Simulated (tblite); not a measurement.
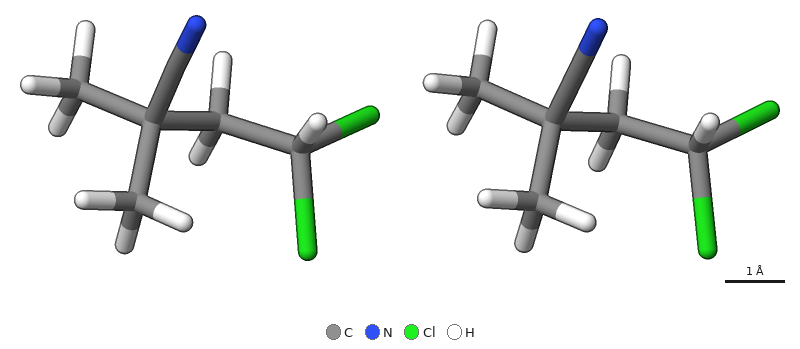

Two geometries of C₆H₉Cl₂N, drawn at one scale. One is the start of a relaxation, the other its converged end. A stick model, seen at a tilt.

Method: GFN2-xTB geometry optimisation, gas phase in tblite. 

> Which one is relaxed?

The right one is the relaxed one. A Cl atom moves most after the best rigid fit: 0.16 Å. Largest moves by element: Cl 0.16 Å, H 0.14 Å, N 0.09 Å, C 0.08 Å. Near-neighbour distances that change, for instance: C–C 1.482 → 1.451 Å, C–N 1.174 → 1.143 Å, C–H 1.112 → 1.088 Å, C–C 1.538 → 1.521 Å. Among the angles between lasting bonds that change: C–C–C 117.7° → 114.4°, H–C–H 105.3° → 108.2°, H–C–H 105.8° → 108.0°. The energy falls by 0.152 eV in 51 geometry steps.

Cost: the GFN2-xTB geometry optimisation behind this (18 atoms in its input) took 0.75 s of wall time on one thread of Arm Neoverse N1, with a peak memory of 0.18 GiB. The host was shared, so the time is rough.
